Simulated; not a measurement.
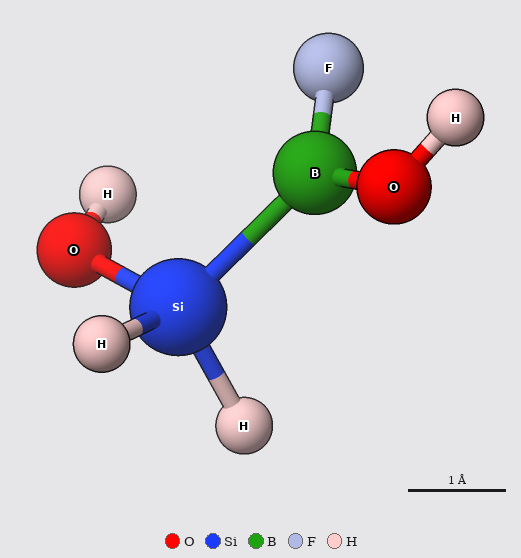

Figure 1. The input geometry (ball-and-stick view, seen at a tilt).

# Geometry relaxation of BSiH₄O₂F (charge +1) (part 1 of 2)

The run: geometry relaxation of BSiH₄O₂F, charge +1, multiplicity 2. Method and program: r2SCAN/def2-SVP, UKS.

The geometry comes from this level: PBE0-D4/def2-TZVP. Figures and captions count atoms from 1; the log counts them from 0 in places.

### Log
```
The last accepted step is kept in runs//last_step.txt (removed where the run ends without a failure and the disk answers)
Functional definition: r2SCAN
  name "r2SCAN"
  parameter k0 = 0.174
  parameter k1 = 0.065
  parameter a1 = 4.9479
  exchange = r2scan_x(k0 = k0, k1 = k1, a1 = a1)
  correlation = r2scan_c
1016 factors; their error is unknown
mean field evaluation 1: about -15392.3370 eV, gradient 7.1e1 eV
mean field evaluation 2: about -15294.1594 eV, gradient 1.6e2 eV
mean field evaluation 4: about -15407.3286 eV, gradient 2.7e1 eV
mean field evaluation 8: about -15410.9959 eV, gradient 8.3e-1 eV
mean field evaluation 16: about -15410.9473 eV, gradient 7.2e-3 eV
mean field evaluation 32: about -15410.9299 eV, gradient 9.6e-1 eV
mean field -15410.94728548 eV, -566.3418668263 hartree, gradient 5.1e-5 eV, S^2 0.758078; 5 other end points of the search recorded, 0 dependent functions left out
the calculation of the forces begins
reference -15410.94729629 eV, -566.3418672232 hartree; 24, 23 occupied and 70, 71 virtual orbitals, 1016 factors
relax step   1: F+E_penalty+E_count = -15410.94728548 eV  Δ(F+E_penalty+E_count) = +0.000e0 eV  max|allowed force component| = 3.532e0 eV/Å  Δτ_max = 0.0000 Å  (122 SCF iters, accepted)
these checks for a lower state are left out or cut short: starts, cluster_reference, orbital_swaps, neighbouring_geometries, increment
1016 factors; their error is unknown
mean field -15411.45082174 eV, -566.3603714424 hartree, gradient 1.8e-5 eV, S^2 0.756835; 0 other end points of the search recorded, 0 dependent functions left out
[... from here on the field's lines of each further geometry are left out, up to the last ...]
relax step   2: F+E_penalty+E_count = -15411.45082174 eV  Δ(F+E_penalty+E_count) = -5.035e-1 eV  max|allowed force component| = 2.029e0 eV/Å  Δτ_max = 0.1905 Å  (44 SCF iters, accepted)
relax step   3: F+E_penalty+E_count = -15411.57375014 eV  Δ(F+E_penalty+E_count) = -1.229e-1 eV  max|allowed force component| = 1.975e0 eV/Å  Δτ_max = 0.1950 Å  (41 SCF iters, accepted)
relax step   4: F+E_penalty+E_count = -15411.73322478 eV  Δ(F+E_penalty+E_count) = -1.595e-1 eV  max|allowed force component| = 1.918e0 eV/Å  Δτ_max = 0.2000 Å  (40 SCF iters, accepted)
relax step   5: F+E_penalty+E_count = -15411.82708373 eV  Δ(F+E_penalty+E_count) = -9.386e-2 eV  max|allowed force component| = 7.991e-1 eV/Å  Δτ_max = 0.1152 Å  (36 SCF iters, accepted)
relax step   6: F+E_penalty+E_count = -15411.82569747 eV  Δ(F+E_penalty+E_count) = +1.386e-3 eV  max|allowed force component| = 4.538e-1 eV/Å  Δτ_max = 0.1118 Å  (36 SCF iters, rejected (line search))
relax step   7: F+E_penalty+E_count = -15411.85567859 eV  Δ(F+E_penalty+E_count) = -2.859e-2 eV  max|allowed force component| = 1.794e-1 eV/Å  Δτ_max = 0.0535 Å  (36 SCF iters, accepted)
relax step   8: F+E_penalty+E_count = -15411.85980454 eV  Δ(F+E_penalty+E_count) = -4.126e-3 eV  max|allowed force component| = 1.571e-1 eV/Å  Δτ_max = 0.0820 Å  (35 SCF iters, accepted)
relax step   9: F+E_penalty+E_count = -15411.86145811 eV  Δ(F+E_penalty+E_count) = -1.654e-3 eV  max|allowed force component| = 6.067e-2 eV/Å  Δτ_max = 0.0232 Å  (34 SCF iters, accepted)
relax step  10: F+E_penalty+E_count = -15411.86212913 eV  Δ(F+E_penalty+E_count) = -6.710e-4 eV  max|allowed force component| = 2.048e-2 eV/Å  Δτ_max = 0.0262 Å  (36 SCF iters, accepted)
relax step  11: F+E_penalty+E_count = -15411.86230135 eV  Δ(F+E_penalty+E_count) = -1.722e-4 eV  max|allowed force component| = 1.402e-2 eV/Å  Δτ_max = 0.0201 Å  (34 SCF iters, accepted)
relax step  12: F+E_penalty+E_count = -15411.86240298 eV  Δ(F+E_penalty+E_count) = -1.016e-4 eV  max|allowed force component| = 6.670e-3 eV/Å  Δτ_max = 0.0176 Å  (34 SCF iters, accepted)
relax step  13: F+E_penalty+E_count = -15411.86249626 eV  Δ(F+E_penalty+E_count) = -9.327e-5 eV  max|allowed force component| = 2.117e-2 eV/Å  Δτ_max = 0.0322 Å  (32 SCF iters, accepted)
relax step  14: F+E_penalty+E_count = -15411.86255220 eV  Δ(F+E_penalty+E_count) = -5.594e-5 eV  max|allowed force component| = 4.905e-2 eV/Å  Δτ_max = 0.0348 Å  (33 SCF iters, accepted)
relax step  15: F+E_penalty+E_count = -15411.86260776 eV  Δ(F+E_penalty+E_count) = -5.557e-5 eV  max|allowed force component| = 3.480e-2 eV/Å  Δτ_max = 0.0035 Å  (29 SCF iters, accepted)
relax step  16: F+E_penalty+E_count = -15411.86268268 eV  Δ(F+E_penalty+E_count) = -7.491e-5 eV  max|allowed force component| = 1.304e-2 eV/Å  Δτ_max = 0.0203 Å  (34 SCF iters, accepted)
relax step  17: F+E_penalty+E_count = -15411.86272205 eV  Δ(F+E_penalty+E_count) = -3.937e-5 eV  max|allowed force component| = 1.289e-2 eV/Å  Δτ_max = 0.0293 Å  (33 SCF iters, accepted)
relax step  18: F+E_penalty+E_count = -15411.86274062 eV  Δ(F+E_penalty+E_count) = -1.858e-5 eV  max|allowed force component| = 3.505e-2 eV/Å  Δτ_max = 0.0402 Å  (34 SCF iters, accepted)
relax step  19: F+E_penalty+E_count = -15411.86277373 eV  Δ(F+E_penalty+E_count) = -3.311e-5 eV  max|allowed force component| = 1.927e-2 eV/Å  Δτ_max = 0.0041 Å  (28 SCF iters, accepted)
relax step  20: F+E_penalty+E_count = -15411.86279200 eV  Δ(F+E_penalty+E_count) = -1.826e-5 eV  max|allowed force component| = 7.403e-3 eV/Å  Δτ_max = 0.0050 Å  (29 SCF iters, accepted)
relax step  21: F+E_penalty+E_count = -15411.86280859 eV  Δ(F+E_penalty+E_count) = -1.660e-5 eV  max|allowed force component| = 6.653e-3 eV/Å  Δτ_max = 0.0184 Å  (33 SCF iters, accepted)
the calculation of the forces begins
reference -15411.86282674 eV, -566.3755123470 hartree; 24, 23 occupied and 70, 71 virtual orbitals, 1016 factors
relax step  22: F+E_penalty+E_count = -15411.86281552 eV  Δ(F+E_penalty+E_count) = -6.929e-6 eV  max|allowed force component| = 7.986e-3 eV/Å  Δτ_max = 0.0248 Å  (34 SCF iters, accepted)
```

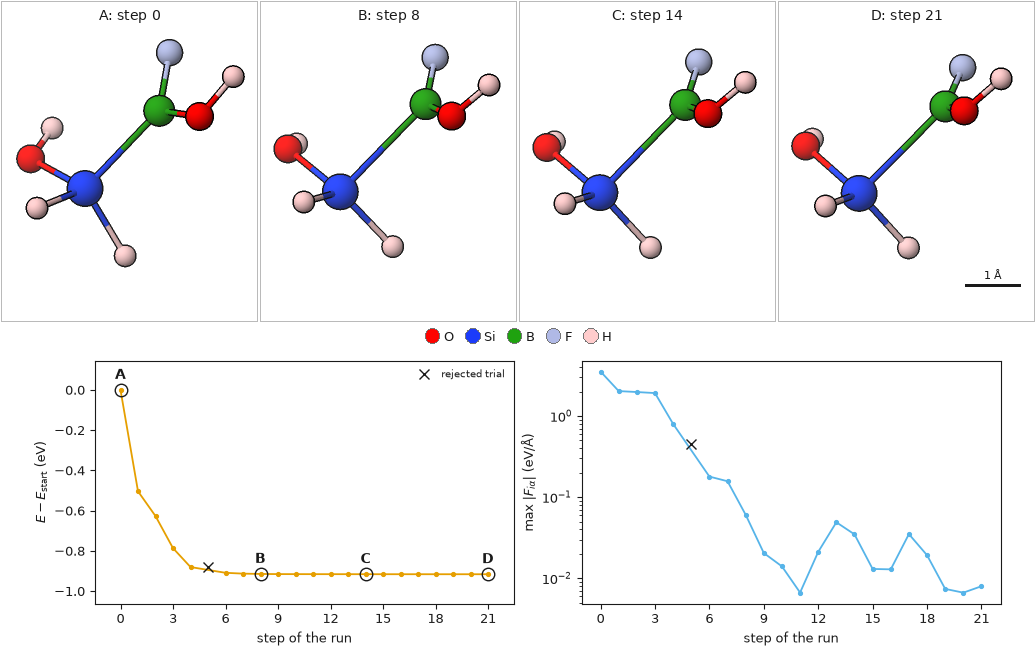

Figure 2. Frames of the relaxation (ball-and-stick view, seen at a tilt) above the curves, on which the letters mark them (the first geometry is step 0 here and step 1 in the log).

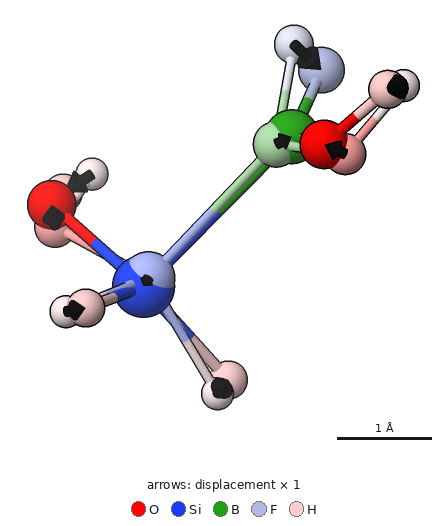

Figure 3. Start (faint) and end (solid) with the displacements as black arrows, at true length (ball-and-stick view, seen at a tilt). The two geometries are laid on each other by the best rigid fit. F5 moves most after the best rigid fit: 0.49 Å. By element the largest moves are F 0.49 Å, H 0.38 Å, O 0.30 Å, B 0.19 Å, Si 0.11 Å. Distances before and after: Si2–B3 2.035 → 2.301 Å, B3–F5 1.342 → 1.295 Å, B3–O4 1.347 → 1.301 Å, O1–Si2 1.653 → 1.627 Å. Among the angles that change: O4–B3–F5 118.7° → 137.7°, H7–Si2–H8 107.8° → 121.9°, Si2–B3–O4 121.6° → 110.9°. Over 21 geometry steps the energy falls by 0.916 eV. The largest force component goes from 3.5 to 0.008 eV/Å. The line search rejected the trial step at point 5 (counted from 0) and went back. (Atoms are counted from 1 in the order of the input.)

```
1016 factors; their error is unknown
mean field -15411.86281552 eV, -566.3755119347 hartree, gradient 2.6e-5 eV, S^2 0.754452; 1 other end points of the search recorded, 0 dependent functions left out
the calculation of the forces begins
reference -15411.86282674 eV, -566.3755123470 hartree; 24, 23 occupied and 70, 71 virtual orbitals, 1016 factors
Total energy: -15411.86282674 eV, -566.3755123470 hartree
Atom 0 at     1.166054     0.837091     1.471798 Å, force    -0.001522    -0.003979    -0.000235 eV/Å
Atom 1 at     0.889501    -0.500218     0.588201 Å, force    -0.003062     0.007986     0.001110 eV/Å
Atom 2 at    -0.884601     0.215036    -0.691260 Å, force     0.001931    -0.003007    -0.005058 eV/Å
Atom 3 at    -0.773576    -0.209887    -1.915538 Å, force    -0.004531     0.005020     0.007193 eV/Å
Atom 4 at    -1.725878     0.904943     0.011156 Å, force     0.001661    -0.002346    -0.004410 eV/Å
Atom 5 at     0.716757     1.064563     2.301901 Å, force     0.001739    -0.002031    -0.003065 eV/Å
Atom 6 at     1.926027    -0.688489    -0.444009 Å, force     0.000615    -0.001003     0.001330 eV/Å
Atom 7 at     0.223798    -1.650885     1.252288 Å, force     0.001262    -0.000236     0.000381 eV/Å
Atom 8 at    -1.449681    -0.018453    -2.591636 Å, force     0.001907    -0.000405     0.002754 eV/Å
Dipole moment:    -0.124966    -0.280769    -0.058596 e Å
```

### Trajectory as extended XYZ (Å, eV, eV/Å), 22 frames, from step=1 to step=22
```
9
Properties=species:S:1:pos:R:3:forces:R:3 step=1 energy=-15410.94729
O     1.1525    0.6501    1.7030   -0.0141   0.0907  -0.7998
Si    0.8376   -0.4398    0.5002    2.7191  -0.6795   0.2187
B    -0.7015    0.1940   -0.6709   -3.5318   1.0398  -2.5381
O    -0.9680   -0.3816   -1.8590    1.6208  -0.2096   1.8462
F    -1.4885    1.1969   -0.2504    1.2089  -0.6698   0.5949
H     0.4010    1.0981    2.0929   -0.5825   0.4043   0.9793
H     2.0933   -0.5798   -0.2781   -0.1849   0.1017  -0.1036
H     0.4933   -1.7816    1.0563   -0.8522  -0.2654   0.1442
H    -1.7313   -0.0026   -2.3111   -0.3833   0.1877  -0.3418
9
Properties=species:S:1:pos:R:3:forces:R:3 step=2 energy=-15411.45082
O     1.1480    0.7676    1.5960   -2.0293   0.0463   0.5051
Si    0.9423   -0.4417    0.4664    0.8909  -0.4757   1.2082
B    -0.7475    0.1657   -0.6462   -1.8037   1.3713  -1.4217
O    -0.9549   -0.4199   -1.8166    0.4630  -0.0467   0.9362
F    -1.4316    1.2129   -0.1869    0.7903  -0.9423   0.2575
H     0.3410    0.9735    2.1923    1.7533  -0.3608  -0.9568
H     2.1608   -0.5642   -0.3616   -0.1250   0.0164  -0.0452
H     0.3153   -1.7151    1.0698    0.0414   0.4969  -0.3331
H    -1.6849   -0.0250   -2.3303    0.0191  -0.1054  -0.1500
9
Properties=species:S:1:pos:R:3:forces:R:3 step=3 energy=-15411.57375
O     1.1324    0.8565    1.5321   -1.9068  -0.8426   1.5328
Si    0.9904   -0.4447    0.4969   -0.2086   0.0998   0.9432
B    -0.7312    0.2395   -0.7076   -1.5221   0.8763  -0.1901
O    -0.9191   -0.4154   -1.8306    0.1049   0.2705   0.1809
F    -1.4956    1.1700   -0.1452    1.0004  -0.8188  -0.2093
H     0.4434    0.8640    2.3170    1.8317   0.1836  -1.9749
H     2.1736   -0.5768   -0.3746   -0.0547  -0.0352  -0.0234
H     0.1825   -1.6318    1.0555    0.4969   0.5144  -0.3061
H    -1.6879   -0.1076   -2.3606    0.2583  -0.2481   0.0469
9
Properties=species:S:1:pos:R:3:forces:R:3 step=4 energy=-15411.73322
O     1.1791    0.7574    1.5883    0.0978   0.0903  -0.3090
Si    0.9122   -0.4342    0.5066    0.1371   0.0604   0.4744
B    -0.8618    0.3053   -0.7146    1.9177  -1.6351  -1.3525
O    -0.7960   -0.3032   -1.8705   -0.5551  -0.0983  -0.0846
F    -1.6007    1.1354   -0.1567   -1.7253   1.7994   1.3775
H     0.6337    0.8803    2.3763   -0.0880   0.0633   0.2211
H     2.0537   -0.5557   -0.4218   -0.1317  -0.0543  -0.0725
H     0.1705   -1.5751    1.1064   -0.0061  -0.1887  -0.1985
H    -1.6023   -0.2564   -2.4311    0.3536  -0.0369  -0.0559
9
Properties=species:S:1:pos:R:3:forces:R:3 step=5 energy=-15411.82708
O     1.1491    0.8104    1.5629   -0.1800  -0.3213  -0.1288
Si    0.9349   -0.4631    0.5504   -0.0130   0.2484   0.3368
B    -0.8429    0.2521   -0.7124    0.1353   0.0545  -0.3251
O    -0.8443   -0.3580   -1.8717   -0.7991   0.3203  -0.1627
F    -1.5687    1.1530   -0.1317    0.0097  -0.0899   0.0869
H     0.6026    0.9225    2.3622    0.1205   0.0523  -0.0941
H     2.0441   -0.5673   -0.4186   -0.0702  -0.0220  -0.0076
H     0.2223   -1.6461    1.1164    0.0879   0.0152  -0.0703
H    -1.6088   -0.1499   -2.4745    0.7090  -0.2574   0.3648
9
Properties=species:S:1:pos:R:3:forces:R:3 step=6 energy=-15411.82570 accepted=F
O     1.1502    0.8287    1.5517    0.0114   0.1709   0.1917
Si    0.9572   -0.4452    0.5711   -0.3295  -0.4538  -0.1873
B    -0.8421    0.2547   -0.7021   -0.2174   0.0970   0.0500
O    -0.8883   -0.3203   -1.8575    0.4278  -0.3546  -0.3587
F    -1.6031    1.0829   -0.0683   -0.0128   0.2168   0.3177
H     0.6001    0.9447    2.3472    0.1334   0.0756  -0.0717
H     2.0054   -0.6422   -0.4481    0.0601   0.1584   0.0681
H     0.2444   -1.6242    1.1442    0.0556   0.0504  -0.0281
H    -1.5354   -0.1254   -2.5552   -0.1287   0.0392   0.0183
9
Properties=species:S:1:pos:R:3:forces:R:3 step=7 energy=-15411.85568
O     1.1490    0.8093    1.5580   -0.0379  -0.0521  -0.0210
Si    0.9219   -0.4608    0.5658    0.0181  -0.0394  -0.0208
B    -0.8298    0.2807   -0.7239   -0.1794   0.0010  -0.0268
O    -0.8479   -0.3257   -1.8766   -0.0758   0.0541  -0.0411
F    -1.5842    1.1235   -0.0899    0.1019  -0.0371  -0.0104
H     0.6232    0.9426    2.3632    0.0303   0.0704   0.0518
H     2.0047   -0.5847   -0.4294   -0.0148   0.0169   0.0030
H     0.2311   -1.6541    1.1253    0.0093   0.0164  -0.0195
H    -1.5796   -0.1771   -2.5096    0.1484  -0.0302   0.0847
```

The run behind this (9 atoms in its input) took 1.9 min on one thread of Intel Xeon 6975P-C (Granite Rapids). Launch command: `dft run run.yaml --threads 1 --pin off --max-ram 3480MiB --events-out events.jsonl --progress --plain --runs-dir runs`. The host was shared with other jobs. The program was a development build.
